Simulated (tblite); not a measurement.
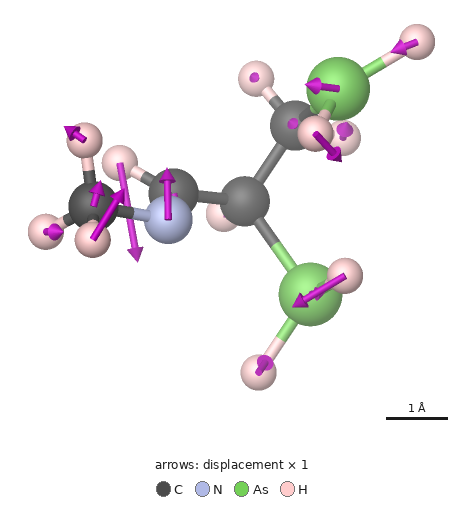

A relaxation of C₄H₁₁As₂N. The starting structure is drawn; purple arrows show the displacements, at their true length. The two geometries are superimposed by the best rigid fit.

The picture is a ball-and-stick view, seen at a tilt.

Level of theory: tblite 0.8.0, GFN2-xTB geometry optimisation, gas phase. 

Q: Atoms of which element are displaced furthest, and by how much?

A: Hydrogen: up to 1.69 Å, against 0.90 Å for nitrogen.

Q: What did the optimiser do to the structure, and how much energy did it gain?

A: The energy falls by 81.1 kcal/mol in 181 geometry steps. The largest move after the best rigid fit is that of an H atom, 1.69 Å. Largest moves by element: H 1.69 Å, N 0.90 Å, As 0.68 Å, C 0.46 Å. Among the contacts that change: As–N 3.596 → 2.669 Å, As–As 3.597 → 3.791 Å, As–C 1.907 → 1.982 Å, As–H 1.572 → 1.502 Å. Bond angles that change, for instance: H–As–H 117.8° → 88.0°, C–As–H 118.8° → 93.8°, H–As–H 113.1° → 88.6°. Among other motions, groups turn about C–C by about 80°, C–N by about 50°. Cost: 1.1 s on 1 thread of Arm Neoverse V2 (shared host).
